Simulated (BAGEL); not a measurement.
# C2H6Si (SMILES C[Si]C): HF/6-311+G(d,p) (density fitting with qzvpp-jkfit)

Aim: the energy change on altering one bond length of C2H6Si at HF/6-311+G** (density fitting with qzvpp-jkfit), from 2 runs. 

The calculation is run with BAGEL 1.2.2.

2 further runs of the same task are left out: 2 set aside as unsound or not needed.

## (1) The structure to begin with

The species is C2H6Si (9 atoms), meant as a singlet with charge 0. SMILES: `C[Si]C`. Geometry: relaxed at PBE0-D4/def2-TZVP.

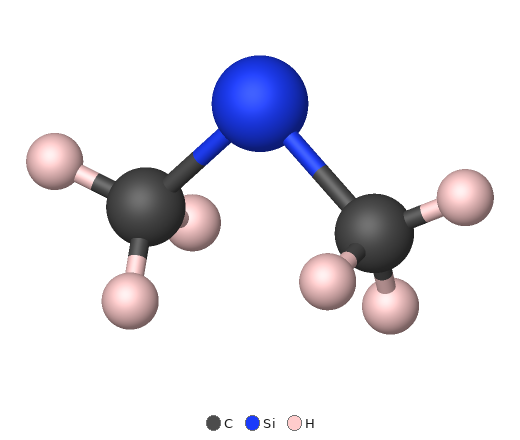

The structure, seen from a chosen angle (carbon dark grey, silicon blue, hydrogen pink).

## (2) A single-point energy at HF/6-311+G(d,p) (density fitting with qzvpp-jkfit)

Contents of input.json:

```json
{ "bagel": [

{
  "title": "molecule",
  "basis": "6-311+gss.json",
  "df_basis": "qzvpp-jkfit",
  "angstrom": true,
  "geometry": [
    { "atom": "C", "xyz": [      -0.527400,       1.047300,      -0.805300 ] },
    { "atom": "Si", "xyz": [       0.896800,      -0.199700,      -0.912800 ] },
    { "atom": "C", "xyz": [       0.601900,      -1.069400,       0.746000 ] },
    { "atom": "H", "xyz": [      -1.430700,       0.480400,      -1.082200 ] },
    { "atom": "H", "xyz": [      -0.439700,       1.875000,      -1.511000 ] },
    { "atom": "H", "xyz": [      -0.703500,       1.436700,       0.202600 ] },
    { "atom": "H", "xyz": [      -0.455600,      -1.193000,       1.001000 ] },
    { "atom": "H", "xyz": [       1.117900,      -2.026600,       0.837300 ] },
    { "atom": "H", "xyz": [       1.028800,      -0.397000,       1.507100 ] }
  ]
},

{ "title": "hf", "charge": 0 },

{ "title": "print", "file": "orbitals.molden", "orbitals": true }

]}
```

The basis set 6-311+G** is read from a file made from the Basis Set Exchange's data (not shown).

Command:

```
$ BAGEL_NUM_THREADS=1 BAGEL input.json > input.out
```

What it wrote:

```text
* using 1 threads per process

  ===============================================================
  ===============================================================

  *** Geometry ***

  { "atom" : "C", "xyz" : [     -0.996642,      1.979110,     -1.521796 ] },
  { "atom" : "Si", "xyz" : [      1.694706,     -0.377378,     -1.724942 ] },
  { "atom" : "C", "xyz" : [      1.137426,     -2.020873,      1.409736 ] },
  { "atom" : "H", "xyz" : [     -2.703631,      0.907824,     -2.045062 ] },
  { "atom" : "H", "xyz" : [     -0.830913,      3.543236,     -2.855376 ] },
  { "atom" : "H", "xyz" : [     -1.329422,      2.714970,      0.382859 ] },
  { "atom" : "H", "xyz" : [     -0.860959,     -2.254443,      1.891616 ] },
  { "atom" : "H", "xyz" : [      2.112525,     -3.829719,      1.582268 ] },
  { "atom" : "H", "xyz" : [      1.944150,     -0.750221,      2.848006 ] },

  Number of auxiliary basis functions:      386

  Since a DF basis is specified, we compute 2- and 3-index integrals:
    o Being stored without compression. Storage requirement is 0.037 GB

  Number of basis functions:      110
  Number of electrons      :       32

    * METHOD: MOLECULE                             0.15

  *** RHF ***

  === Nuclear Repulsion ===
    97.7047894472

      * DIIS with orbital gradients will be used.

  === RHF iteration (6-311+gss.json) ===
      0       -367.82840032          0.02694786           0.04
      1       -368.06678413          0.01428212           0.04
      2       -368.13453491          0.00179112           0.04
      3       -368.13770802          0.00027986           0.04
      4       -368.13781625          0.00008072           0.04
      5       -368.13782521          0.00001975           0.04
      6       -368.13782566          0.00000528           0.04
      7       -368.13782569          0.00000098           0.04
      8       -368.13782569          0.00000029           0.04
      9       -368.13782569          0.00000008           0.04
     10       -368.13782569          0.00000003           0.04
     11       -368.13782569          0.00000001           0.04
     12       -368.13782569          0.00000000           0.04
    * SCF iteration converged.

    * Permanent dipole moment:
           (    0.377460,    -0.082966,    -0.387798) a.u.

    * METHOD: HF                                   0.64

    * METHOD: PRINT                                0.02

  ===============================================================
```

Wall time 0.98 s (1 thread of Arm Neoverse V2, shared host); peak memory 0.12 GiB.

## (3) The distorted shape

Contents of hf.json:

```json
{ "bagel" : [

{
  "title" : "molecule",
  "basis" : "6-311+gss.json",
  "df_basis" : "qzvpp-jkfit",
  "angstrom" : "true",
  "geometry" : [
    { "atom" : "C", "xyz" : [      -0.655451,       0.845610,      -1.033597 ] },
    { "atom" : "Si", "xyz" : [       0.768749,      -0.401390,      -1.141097 ] },
    { "atom" : "C", "xyz" : [       0.473849,      -1.271090,       0.517703 ] },
    { "atom" : "H", "xyz" : [      -1.558751,       0.278710,      -1.310497 ] },
    { "atom" : "H", "xyz" : [      -0.567751,       1.673310,      -1.739297 ] },
    { "atom" : "H", "xyz" : [      -0.831551,       1.235010,      -0.025697 ] },
    { "atom" : "H", "xyz" : [      -0.583651,      -1.394690,       0.772703 ] },
    { "atom" : "H", "xyz" : [       0.989849,      -2.228290,       0.609003 ] },
    { "atom" : "H", "xyz" : [       1.028800,      -0.397000,       1.507100 ] }
  ]
},

{ "title" : "hf" },

{ "title" : "print", "file" : "orbitals.molden", "orbitals" : "true" }

]}
```

The basis set 6-311+G** is read from a file made from the Basis Set Exchange's data (not shown).

Command:

```
$ BAGEL_NUM_THREADS=1 BAGEL hf.json > hf.out
```

What it wrote:

```text
* using 1 threads per process

  ===============================================================
  ===============================================================

  *** Geometry ***

  { "atom" : "C", "xyz" : [     -1.238623,      1.597971,     -1.953215 ] },
  { "atom" : "Si", "xyz" : [      1.452725,     -0.758517,     -2.156361 ] },
  { "atom" : "C", "xyz" : [      0.895445,     -2.402012,      0.978317 ] },
  { "atom" : "H", "xyz" : [     -2.945612,      0.526686,     -2.476480 ] },
  { "atom" : "H", "xyz" : [     -1.072894,      3.162098,     -3.286795 ] },
  { "atom" : "H", "xyz" : [     -1.571404,      2.333831,     -0.048560 ] },
  { "atom" : "H", "xyz" : [     -1.102941,     -2.635582,      1.460197 ] },
  { "atom" : "H", "xyz" : [      1.870544,     -4.210858,      1.150849 ] },
  { "atom" : "H", "xyz" : [      1.944150,     -0.750221,      2.848006 ] },

  Number of auxiliary basis functions:      386

  Since a DF basis is specified, we compute 2- and 3-index integrals:
    o Being stored without compression. Storage requirement is 0.037 GB

  Number of basis functions:      110
  Number of electrons      :       32

    * METHOD: MOLECULE                             0.15

  *** RHF ***

  === Nuclear Repulsion ===
    96.6331599901

      * DIIS with orbital gradients will be used.

  === RHF iteration (6-311+gss.json) ===
      0       -367.79187905          0.02638341           0.04
      1       -368.02276401          0.01450969           0.04
      2       -368.09500032          0.00184015           0.04
      3       -368.09831879          0.00034517           0.04
      4       -368.09843151          0.00013618           0.04
      5       -368.09844826          0.00003298           0.04
      6       -368.09844954          0.00000859           0.04
      7       -368.09844963          0.00000261           0.04
      8       -368.09844964          0.00000127           0.04
      9       -368.09844965          0.00000056           0.04
     10       -368.09844965          0.00000024           0.04
     11       -368.09844965          0.00000008           0.04
     12       -368.09844965          0.00000002           0.04
     13       -368.09844965          0.00000001           0.04
    * SCF iteration converged.

    * Permanent dipole moment:
           (    0.419407,    -0.024135,    -0.288102) a.u.

    * METHOD: HF                                   0.67

    * METHOD: PRINT                                0.02

  ===============================================================
```

It took 1 s on 1 thread of Arm Neoverse V2, shared host; peak memory 0.12 GiB.

## (4) What came out

Level: HF/6-311+G** (density fitting with qzvpp-jkfit).

| quantity | value |
| --- | --- |
| first shape: total energy | -368.13783 Eh |
| first shape: dipole moment | 1.39 D |
| first shape: HOMO energy | -8.30 eV |
| first shape: LUMO energy | 0.84 eV |
| first shape: HOMO–LUMO gap | 9.14 eV |
| distorted shape: total energy | -368.09845 Eh |
| distorted shape: dipole moment | 1.29 D |
| distorted shape: HOMO energy | -8.37 eV |
| distorted shape: LUMO energy | 0.80 eV |
| distorted shape: HOMO–LUMO gap | 9.17 eV |
| energy change with the C3–H9 bond stretched from 1.102 to 1.432 Å | 1.071 eV |

**Reading.** With the C3–H9 bond stretched from 1.102 to 1.432 Å the energy rises by 1.07 eV (103 kJ/mol). The first shape isn't relaxed at this level, so the change isn't measured from a minimum.
